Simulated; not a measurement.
**Geometry relaxation, with input and output: Ti$_{3}$Si$_{2}$ (part 1 of 2)**

The run: geometry relaxation of Ti$_{3}$Si$_{2}$ (P1, 10 atoms in the cell). Method and program: DFT PBE, scalar-relativistic, plane waves, PAW.

The structure was made by a generator, so it may or may not be a known phase. The run did not end well.

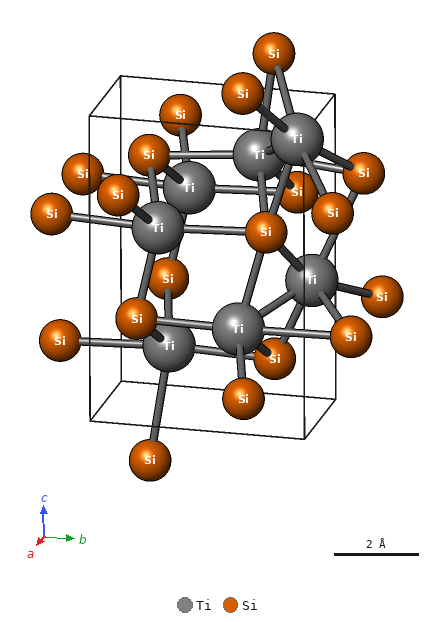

**Figure 1.** The starting structure (ball-and-stick view of the cell of the calculation, seen slightly off an axis; bonded neighbours outside the cell are drawn too). An atom can appear more than once, as a periodic image.

## The input
```yaml
crystal:
  lattice:
    - [-4.2806413307, -0.0305086799, -0.0736929783]
    - [-0.0904198951, 0.0969665735, -5.2273220692]
    - [-0.0528425838, -7.4914937741, 0.1368815098]
  atoms:
    - { symbol: Ti, position: [0.0012932908, 0.3203108501, 0.6528705548] }
    - { symbol: Ti, position: [0.5340771292, 0.3016837683, 0.2040772857] }
    - { symbol: Ti, position: [0.498003938, 0.7189847141, 0.8497473745] }
    - { symbol: Ti, position: [-0.0275381608, 0.6892726971, 0.3394648023] }
    - { symbol: Ti, position: [0.5510614745, 0.9707450876, 0.4598834031] }
    - { symbol: Ti, position: [0.9795067409, 0.9667989344, 0.9782882166] }
    - { symbol: Si, position: [-0.0462674722, 0.816790897, 0.6613275146] }
    - { symbol: Si, position: [0.4691159918, 0.7845417887, 0.1815338692] }
    - { symbol: Si, position: [0.5255379999, 0.2102962517, 0.8216897573] }
    - { symbol: Si, position: [0.015209068, 0.220575011, 0.3511172219] }
basis:
  ecutwfc: 420
kpoints:
  mp_grid: { grid: [6, 4, 4] }
hamiltonian:
  xc: pbe
scf:
  occupations: { method: gaussian, width: 0.2 }
  lower_state_search: "off"
output:
  forces: true
  stress: true
  eigenvalues: true
relax:
  adjacent_minimum: "off"
  f_tol: 0.025
  max_steps: 60
  cell: { stress_tol: 0.25 }
```

Launched with:
```bash
dft run input.yaml --threads 1 --pin off --max-ram 2560MiB --backend cpu --events-out ev --progress --plain --runs-dir out
```

## Log
```
Engine: dft, x86_64-unknown-linux-gnu
Pseudopotentials: kind: paw
Pseudopotential: Ti, paw, valence charge 12, recommended cutoff 420 eV (normal), Ti.paw
Pseudopotential: Si, paw, valence charge 4, recommended cutoff 420 eV (normal), Si.paw
Functional definition: PBE
  parameter kappa = 0.804
  parameter beta = 0.06672455060314922
  exchange = pbe_x(kappa = kappa, mu = beta*pi^2/3)
  correlation = pbe_c(beta = beta)
Crystal: 10 atoms, lattice volume = 167.516 Å³
Basis set: ecut = 420 eV, 3269 PW (Γ), exchange–correlation on 60×72×108 points (8 copies of the dense FFT grid, shifted against one another)
Bands: 54, of which v1, the nominal top of the filled ones, is band 44 counted from 1 (43 counted from 0)
Symmetry: 1 space group operations
Space group: P1 (ITA 1), of the structure as read, at distance tolerance 5.5e-5 Å
k-points: 52 of 96 (time reversal used)
Non-local potential: Ti, projectors of the file, l = 0: 3, l = 1: 2, l = 2: 3, l = 3: 1
Non-local potential: Si, projectors of the file, l = 0: 2, l = 1: 2, l = 2: 2
PAW form: soft (Blöchl's): semilocal exchange-correlation on the pseudo side does not see the compensation charge
PAW one-centre angular grid: Ti, 590 points (default); XC on 64 Gauss nodes
PAW one-centre angular grid: Si, 110 points (default); XC on 64 Gauss nodes
Initial density: superposition of atomic densities (neutral atoms: chi_scale 0, normalization atom), corrected by the library's trained network
Initial wavefunctions: pseudopotential atomic-orbital guess
Functional: x = pbe(κ = 0.804, μ = 0.2195149727645171), c = pbe(β = 0.06672455060314922)
SCF iter   1: F=—  HF=-17542.275193 eV  |F-HF|=—  |Δ(HF+E_count)|=         —  Δρ=8.17e-3  dr2=2.28e-1  ethr=1.77e-3  ⟨swp⟩=5.5  Hψ=11091  notcnv=0
preconditioner: auto → Kerker (q_TF=auto, 2.451 Å⁻¹)  [metal: Δε(μ)=0.003 eV  Ē_g=4.142 eV  σ=0.200 eV  W_gap=0.01  n_scr=38 (ndim 8)  ℏωp=18.1 eV  f_vac=0.000  D(μ)=10.29/eV (n_scr^D=106)]
SCF iter   2: F=—  HF=-17542.259177 eV  |F-HF|=—  |Δ(HF+E_count)|=   1.60e-2  Δρ=4.03e-3  dr2=5.09e-2  ethr=2.59e-4  ⟨swp⟩=1.0  Hψ=3276  notcnv=0
SCF iter   3: F=—  HF=-17542.254178 eV  |F-HF|=—  |Δ(HF+E_count)|=   5.00e-3  Δρ=9.56e-4  dr2=2.10e-3  ethr=5.78e-5  ⟨swp⟩=2.0  Hψ=3363  notcnv=0
SCF iter   4: F=—  HF=-17542.254010 eV  |F-HF|=—  |Δ(HF+E_count)|=   1.68e-4  Δρ=3.13e-4  dr2=1.97e-4  ethr=2.38e-6  ⟨swp⟩=2.0  Hψ=3793  notcnv=0
SCF iter   5: F=—  HF=-17542.253990 eV  |F-HF|=—  |Δ(HF+E_count)|=   2.00e-5  Δρ=1.04e-4  dr2=2.54e-5  ethr=2.24e-7  ⟨swp⟩=2.3  Hψ=4370  notcnv=0
SCF iter   6: F=—  HF=-17542.253944 eV  |F-HF|=—  |Δ(HF+E_count)|=   4.58e-5  Δρ=3.20e-5  dr2=2.99e-6  ethr=2.89e-8  ⟨swp⟩=2.0  Hψ=3678  notcnv=0
SCF iter   7: F=—  HF=-17542.253944 eV  |F-HF|=—  |Δ(HF+E_count)|=   1.55e-8  Δρ=1.09e-5  dr2=3.59e-7  ethr=3.39e-9  ⟨swp⟩=2.0  Hψ=3632  notcnv=0
SCF iter   8: F=-17542.253944 eV  HF=-17542.253944 eV  |F-HF|=1.88e-8  |Δ(HF+E_count)|=   1.49e-8  Δρ=3.76e-6  dr2=4.79e-8  ethr=1.14e-10  ⟨swp⟩=8.9  Hψ=10513  notcnv=0
SCF 1 converged in 8 iterations: F = -17542.253944 eV  dr2 = 4.79e-8
  greatest PAW one-centre occupation: 0.999 electrons in one spin orbital (limit 2), on the Ti atom at site 2 (counted from 0), in its partial waves of l = 0
relax step   1: F+E_penalty+E_count = -17542.25394404 eV  Δ(F+E_penalty+E_count) = +0.000e0 eV  max|allowed force component| = 3.459e0 eV/Å  Δτ_max = 0.0000 Å  P = +9.133 GPa  Ω = 167.516 Å³  (8 SCF iters, dr2 threshold 1.00e-7 eV, accepted)
Crystal: 10 atoms, lattice volume = 168.229 Å³
Basis set: ecut = 420 eV, 3289 PW (Γ), exchange–correlation on 60×72×108 points (8 copies of the dense FFT grid, shifted against one another)
Initial density: handed on by an earlier stage of this run
Initial wavefunctions: those handed on with the density
SCF iter   1: F=—  HF=-17545.022598 eV  |F-HF|=—  |Δ(HF+E_count)|=         —  Δρ=3.67e-2  dr2=6.42e0  ethr=3.10e-3  ⟨swp⟩=8.4  Hψ=11170  notcnv=0
preconditioner: auto → Kerker (q_TF=auto, 2.449 Å⁻¹)  [metal: Δε(μ)=0.003 eV  Ē_g=4.197 eV  σ=0.200 eV  W_gap=0.01  n_scr=38 (ndim 8)  ℏωp=18.1 eV  f_vac=0.000  D(μ)=9.25/eV (n_scr^D=88)]
SCF iter   2: F=—  HF=-17544.593477 eV  |F-HF|=—  |Δ(HF+E_count)|=   4.29e-1  Δρ=1.65e-2  dr2=1.36e0  ethr=3.10e-3  ⟨swp⟩=2.0  Hψ=3638  notcnv=0  defer=24
SCF iter   3: F=—  HF=-17544.446521 eV  |F-HF|=—  |Δ(HF+E_count)|=   1.47e-1  Δρ=3.03e-3  dr2=3.08e-2  ethr=1.55e-3  ⟨swp⟩=2.2  Hψ=3275  notcnv=0  defer=24
SCF iter   4: F=—  HF=-17544.441847 eV  |F-HF|=—  |Δ(HF+E_count)|=   4.67e-3  Δρ=8.95e-4  dr2=2.50e-3  ethr=3.50e-5  ⟨swp⟩=2.0  Hψ=3752  notcnv=0  defer=24
SCF iter   5: F=—  HF=-17544.441426 eV  |F-HF|=—  |Δ(HF+E_count)|=   4.21e-4  Δρ=3.41e-4  dr2=3.79e-4  ethr=2.84e-6  ⟨swp⟩=2.4  Hψ=4526  notcnv=0  defer=24
SCF iter   6: F=—  HF=-17544.441391 eV  |F-HF|=—  |Δ(HF+E_count)|=   3.47e-5  Δρ=1.65e-4  dr2=7.41e-5  ethr=4.30e-7  ⟨swp⟩=2.2  Hψ=4004  notcnv=0  defer=24
SCF iter   7: F=—  HF=-17544.441379 eV  |F-HF|=—  |Δ(HF+E_count)|=   1.21e-5  Δρ=5.16e-5  dr2=9.64e-6  ethr=8.42e-8  ⟨swp⟩=2.4  Hψ=4557  notcnv=0  defer=24
SCF iter   8: F=—  HF=-17544.441379 eV  |F-HF|=—  |Δ(HF+E_count)|=   2.13e-7  Δρ=2.04e-5  dr2=1.51e-6  ethr=1.10e-8  ⟨swp⟩=2.0  Hψ=3581  notcnv=0  defer=24
SCF iter   9: F=-17544.441379 eV  HF=-17544.441379 eV  |F-HF|=1.65e-7  |Δ(HF+E_count)|=   4.80e-8  Δρ=8.56e-6  dr2=2.69e-7  ethr=1.14e-9  ⟨swp⟩=10.1  Hψ=11881  notcnv=0
SCF 2 converged in 9 iterations: F = -17544.441379 eV  dr2 = 2.69e-7
  greatest PAW one-centre occupation: 0.999 electrons in one spin orbital (limit 2), on the Ti atom at site 5 (counted from 0), in its partial waves of l = 0
relax step   2: F+E_penalty+E_count = -17544.44137867 eV  Δ(F+E_penalty+E_count) = -2.187e0 eV  max|allowed force component| = 1.824e0 eV/Å  Δτ_max = 0.1948 Å  P = +3.119 GPa  Ω = 168.229 Å³  energy of the carried Pulay correction = -9.925e-5 eV  (9 SCF iters, dr2 threshold 1.00e-6 eV, accepted)
Crystal: 10 atoms, lattice volume = 170.238 Å³
Basis set: ecut = 420 eV, 3327 PW (Γ), exchange–correlation on 60×72×108 points (8 copies of the dense FFT grid, shifted against one another)
iter 1 solved again at ethr=3.03e-3 eV; its pass at ethr=3.10e-3 eV (dr2=2.66e0 eV) is discarded
SCF iter   1: F=—  HF=-17545.273288 eV  |F-HF|=—  |Δ(HF+E_count)|=         —  Δρ=2.63e-2  dr2=2.68e0  ethr=3.03e-3  ⟨swp⟩=1.0  Hψ=14262  notcnv=0
preconditioner: auto → Kerker (q_TF=auto, 2.444 Å⁻¹)  [metal: Δε(μ)=0.003 eV  Ē_g=4.167 eV  σ=0.200 eV  W_gap=0.01  n_scr=38 (ndim 8)  ℏωp=18.0 eV  f_vac=0.000  D(μ)=9.16/eV (n_scr^D=84)]
SCF iter   2: F=—  HF=-17545.074636 eV  |F-HF|=—  |Δ(HF+E_count)|=   1.99e-1  Δρ=1.29e-2  dr2=6.36e-1  ethr=3.03e-3  ⟨swp⟩=1.4  Hψ=2856  notcnv=0
SCF iter   3: F=—  HF=-17544.994549 eV  |F-HF|=—  |Δ(HF+E_count)|=   8.01e-2  Δρ=2.20e-3  dr2=1.46e-2  ethr=7.22e-4  ⟨swp⟩=2.2  Hψ=3499  notcnv=0
SCF iter   4: F=—  HF=-17544.992259 eV  |F-HF|=—  |Δ(HF+E_count)|=   2.29e-3  Δρ=4.83e-4  dr2=5.97e-4  ethr=1.66e-5  ⟨swp⟩=2.0  Hψ=3892  notcnv=0
SCF iter   5: F=—  HF=-17544.992132 eV  |F-HF|=—  |Δ(HF+E_count)|=   1.27e-4  Δρ=1.72e-4  dr2=8.24e-5  ethr=6.79e-7  ⟨swp⟩=2.6  Hψ=4612  notcnv=0  defer=1
SCF iter   6: F=—  HF=-17544.992126 eV  |F-HF|=—  |Δ(HF+E_count)|=   6.44e-6  Δρ=5.35e-5  dr2=8.89e-6  ethr=9.36e-8  ⟨swp⟩=2.1  Hψ=3509  notcnv=0  defer=1
SCF iter   7: F=—  HF=-17544.992125 eV  |F-HF|=—  |Δ(HF+E_count)|=   2.90e-7  Δρ=2.17e-5  dr2=1.56e-6  ethr=1.14e-9  ⟨swp⟩=10.4  Hψ=13963  notcnv=0
SCF iter   8: F=-17544.992125 eV  HF=-17544.992125 eV  |F-HF|=1.31e-7  |Δ(HF+E_count)|=   5.51e-9  Δρ=9.51e-6  dr2=2.56e-7  ethr=1.14e-9  ⟨swp⟩=5.0  Hψ=9993  notcnv=0
SCF 3 converged in 8 iterations: F = -17544.992125 eV  dr2 = 2.56e-7
relax step   3: F+E_penalty+E_count = -17544.99212524 eV  Δ(F+E_penalty+E_count) = -5.507e-1 eV  max|allowed force component| = 1.170e-1 eV/Å  Δτ_max = 0.2000 Å  P = +0.027 GPa  Ω = 170.238 Å³  energy of the carried Pulay correction = -3.764e-4 eV  (8 SCF iters, dr2 threshold 1.00e-6 eV, accepted)
Crystal: 10 atoms, lattice volume = 169.667 Å³
iter 1 solved again at ethr=1.84e-4 eV; its pass at ethr=3.10e-3 eV (dr2=1.62e-1 eV) is discarded
SCF iter   1: F=—  HF=-17545.030562 eV  |F-HF|=—  |Δ(HF+E_count)|=         —  Δρ=7.79e-3  dr2=1.63e-1  ethr=1.84e-4  ⟨swp⟩=1.5  Hψ=13425  notcnv=0
preconditioner: auto → Kerker (q_TF=auto, 2.446 Å⁻¹)  [metal: Δε(μ)=0.012 eV  Ē_g=4.164 eV  σ=0.200 eV  W_gap=0.03  n_scr=38 (ndim 8)  ℏωp=18.0 eV  f_vac=0.000  D(μ)=9.37/eV (n_scr^D=94)]
SCF iter   2: F=—  HF=-17545.020371 eV  |F-HF|=—  |Δ(HF+E_count)|=   1.02e-2  Δρ=3.65e-3  dr2=2.97e-2  ethr=1.84e-4  ⟨swp⟩=1.0  Hψ=2810  notcnv=0
SCF iter   3: F=—  HF=-17545.017559 eV  |F-HF|=—  |Δ(HF+E_count)|=   2.81e-3  Δρ=7.09e-4  dr2=1.15e-3  ethr=3.37e-5  ⟨swp⟩=2.1  Hψ=3475  notcnv=0
SCF iter   4: F=—  HF=-17545.017371 eV  |F-HF|=—  |Δ(HF+E_count)|=   1.88e-4  Δρ=1.28e-4  dr2=4.35e-5  ethr=1.31e-6  ⟨swp⟩=2.0  Hψ=3868  notcnv=0
SCF iter   5: F=—  HF=-17545.017046 eV  |F-HF|=—  |Δ(HF+E_count)|=   3.24e-4  Δρ=6.46e-5  dr2=9.85e-6  ethr=4.94e-8  ⟨swp⟩=2.9  Hψ=5407  notcnv=0
SCF iter   6: F=—  HF=-17545.017045 eV  |F-HF|=—  |Δ(HF+E_count)|=   1.48e-6  Δρ=2.62e-5  dr2=1.84e-6  ethr=1.12e-8  ⟨swp⟩=3.0  Hψ=6058  notcnv=0
SCF iter   7: F=-17545.017044 eV  HF=-17545.017044 eV  |F-HF|=6.77e-8  |Δ(HF+E_count)|=   2.96e-7  Δρ=9.23e-6  dr2=2.51e-7  ethr=1.10e-9  ⟨swp⟩=8.4  Hψ=11837  notcnv=0
SCF 4 converged in 7 iterations: F = -17545.017044 eV  dr2 = 2.51e-7
relax step   4: F+E_penalty+E_count = -17545.01704419 eV  Δ(F+E_penalty+E_count) = -2.492e-2 eV  max|allowed force component| = 6.154e-2 eV/Å  Δτ_max = 0.0608 Å  P = -0.035 GPa  Ω = 169.667 Å³  energy of the carried Pulay correction = -2.980e-4 eV  (7 SCF iters, dr2 threshold 9.69e-7 eV, accepted)
Crystal: 10 atoms, lattice volume = 168.531 Å³
Basis set: ecut = 420 eV, 3279 PW (Γ), exchange–correlation on 60×72×108 points (8 copies of the dense FFT grid, shifted against one another)
iter 1 solved again at ethr=1.01e-4 eV; its pass at ethr=3.10e-3 eV (dr2=8.87e-2 eV) is discarded
SCF iter   1: F=—  HF=-17545.023923 eV  |F-HF|=—  |Δ(HF+E_count)|=         —  Δρ=6.42e-3  dr2=8.96e-2  ethr=1.01e-4  ⟨swp⟩=1.8  Hψ=12558  notcnv=0
preconditioner: auto → Kerker (q_TF=auto, 2.448 Å⁻¹)  [metal: Δε(μ)=0.017 eV  Ē_g=4.175 eV  σ=0.200 eV  W_gap=0.05  n_scr=38 (ndim 8)  ℏωp=18.1 eV  f_vac=0.000  D(μ)=9.53/eV (n_scr^D=94)]
SCF iter   2: F=—  HF=-17545.019773 eV  |F-HF|=—  |Δ(HF+E_count)|=   4.15e-3  Δρ=3.07e-3  dr2=1.59e-2  ethr=1.01e-4  ⟨swp⟩=1.1  Hψ=2813  notcnv=0
SCF iter   3: F=—  HF=-17545.019008 eV  |F-HF|=—  |Δ(HF+E_count)|=   7.65e-4  Δρ=5.44e-4  dr2=5.58e-4  ethr=1.80e-5  ⟨swp⟩=2.2  Hψ=3465  notcnv=0
SCF iter   4: F=—  HF=-17545.018953 eV  |F-HF|=—  |Δ(HF+E_count)|=   5.58e-5  Δρ=1.25e-4  dr2=4.25e-5  ethr=6.34e-7  ⟨swp⟩=2.0  Hψ=3833  notcnv=0
SCF iter   5: F=—  HF=-17545.018865 eV  |F-HF|=—  |Δ(HF+E_count)|=   8.77e-5  Δρ=6.06e-5  dr2=1.04e-5  ethr=4.83e-8  ⟨swp⟩=3.0  Hψ=5914  notcnv=0
SCF iter   6: F=—  HF=-17545.018863 eV  |F-HF|=—  |Δ(HF+E_count)|=   1.70e-6  Δρ=2.06e-5  dr2=1.37e-6  ethr=1.18e-8  ⟨swp⟩=2.0  Hψ=3753  notcnv=0
SCF iter   7: F=-17545.018863 eV  HF=-17545.018863 eV  |F-HF|=3.90e-8  |Δ(HF+E_count)|=   8.02e-8  Δρ=7.64e-6  dr2=1.39e-7  ethr=2.69e-10  ⟨swp⟩=8.5  Hψ=12307  notcnv=0
SCF 5 converged in 7 iterations: F = -17545.018863 eV  dr2 = 1.39e-7
relax step   5: F+E_penalty+E_count = -17545.01886319 eV  Δ(F+E_penalty+E_count) = -1.819e-3 eV  max|allowed force component| = 7.793e-2 eV/Å  Δτ_max = 0.0580 Å  P = +0.043 GPa  Ω = 168.531 Å³  energy of the carried Pulay correction = -1.411e-4 eV  (7 SCF iters, dr2 threshold 2.37e-7 eV, accepted)
Crystal: 10 atoms, lattice volume = 168.942 Å³
Basis set: ecut = 420 eV, 3283 PW (Γ), exchange–correlation on 60×72×108 points (8 copies of the dense FFT grid, shifted against one another)
iter 1 solved again at ethr=1.90e-5 eV; its pass at ethr=3.10e-3 eV (dr2=1.67e-2 eV) is discarded
```

Time and hardware: the PBE cell relaxation behind this (10 atoms in its input) was stopped at its time limit after 9.5 min of wall time on one thread of Intel Xeon at 2.5 GHz (Skylake/Cascade Lake), with a peak memory of 0.63 GiB. The host was shared, so the time is rough. The program was a development build.
